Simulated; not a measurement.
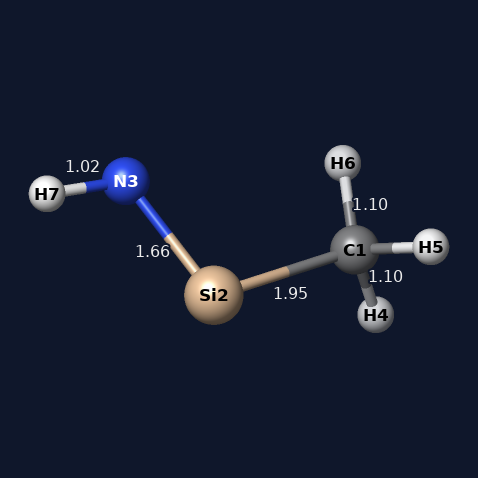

Bond lengths are marked in Å; every bond is drawn as one stick. The species has charge −1 and is a spin singlet. The computed structure is the end point of a PBE0-D4/def2-TZVPD optimisation. No frequency run is at hand to confirm it as a minimum.

### Assign a bond order to each marked bond.

C1–Si2 single; C1–H4 single; C1–H6 single; Si2–N3 double; N3–H7 single. This is one Lewis structure.

### Give the structure as SMILES.

[H]/N=[Si-]/C

The PBE0-D4/def2-TZVPD relaxation behind this (7 atoms in its input) took 58 s on 2 threads of Arm Neoverse V1. The host was shared, so the time is rough. The program was a development build.
